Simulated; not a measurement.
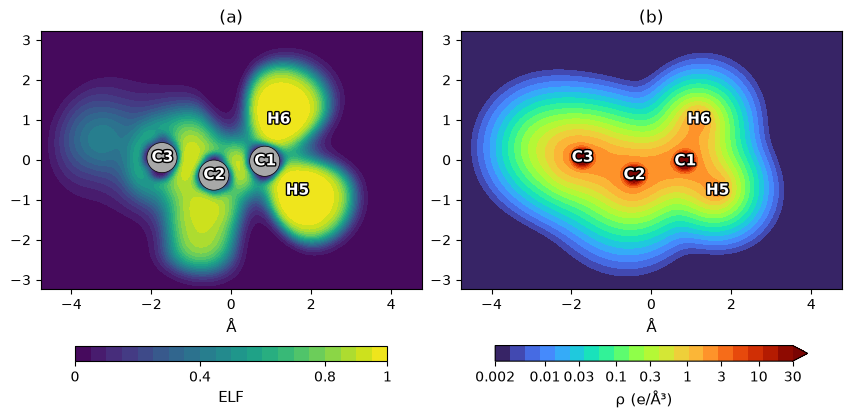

Figure. C3H3O (charge −1). (a) ELF; (b) electron density on the plane of atoms H5, C1 and H6. Grey discs cover the atomic cores in the ELF map.

Geometry: PBE0-D4/def2-TZVPD.

The calculation used an electronic-structure code, RKS PBE0-D4/def2-TZVPPD.

The calculation's input:

```
crystal:
  periodic: [false, false, false]
  atoms:
    - {symbol: C, position_ang: [-0.676564, 1.098238, -0.055141]}
    - {symbol: C, position_ang: [0.058669, 0.063105, -0.412434]}
    - {symbol: C, position_ang: [0.662010, -1.097346, -0.005529]}
    - {symbol: O, position_ang: [0.278258, -2.292555, -0.076829]}
    - {symbol: H, position_ang: [-0.923846, 1.914163, -0.742461]}
    - {symbol: H, position_ang: [-1.111669, 1.215660, 0.949509]}
    - {symbol: H, position_ang: [1.713143, -0.901267, 0.342885]}
basis:
  gaussian: {orbitals: "def2-TZVPPD.json"}
total_charge: -1
hamiltonian: {xc: pbe0, dispersion: d4}
output: {orbitals: {seedname: orbitals}}
```

Run with:

```sh
dft run in.yaml --threads 2 --pin off --events-out ev --progress --plain --max-ram 4352MiB
```

> Interpret the plot.

The section cuts through C and H sites. C–C (1.32 Å): ρ is about 2.3 e/Å³ halfway; the ELF peaks at about 0.90 between the atoms: a multiple bond. C–H (1.10 Å): the density is about 1.9 e/Å³ at the midpoint; the ELF climbs to about 1 towards the hydrogen, as it does in any bond to H (an ordinary covalent bond to hydrogen). C–C (1.37 Å): ρ at the midpoint is about 2.2 e/Å³; the ELF peaks at about 0.95 between the atoms (a covalent bond).

The PBE0-D4/def2-TZVPPD run behind this (7 atoms in its input) took 2.5 s (wall time) on 2 threads of Arm Neoverse V1. The host was shared, and the program was a development build.
